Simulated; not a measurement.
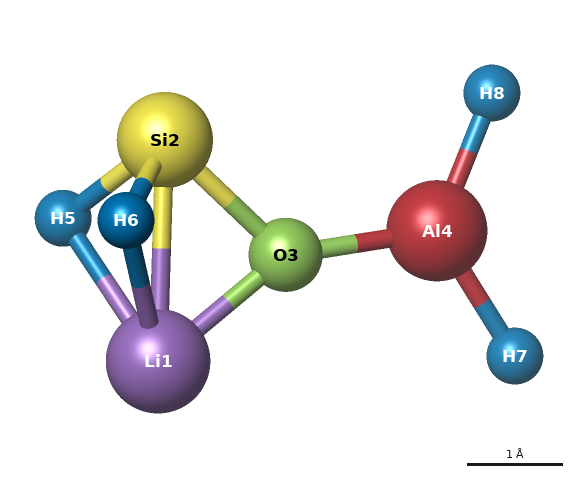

Orthographic view with a scale bar. Computed geometry: PBE0-D4/def2-TZVP optimisation. No frequency run is at hand to confirm it as a minimum.

Write Cartesian coordinates in Å in the frame of the picture: x to the right, y up, z towards the viewer, origin at the mean of the atomic positions.

```xyz
8
AlH4LiOSi
Li  -1.29  -1.34   0.40
Si  -1.22   1.00   0.40
O    0.06  -0.22  -0.02
Al   1.66   0.04  -0.53
H   -2.29   0.17  -0.40
H   -1.63   0.15   1.67
H    2.48  -1.29  -0.81
H    2.24   1.49  -0.70
```

Time and hardware: the PBE0-D4/def2-TZVP run behind this (8 atoms in its input) took 33 s of wall time on 2 threads of Arm Neoverse V1. The host was shared, and the program was a development build.
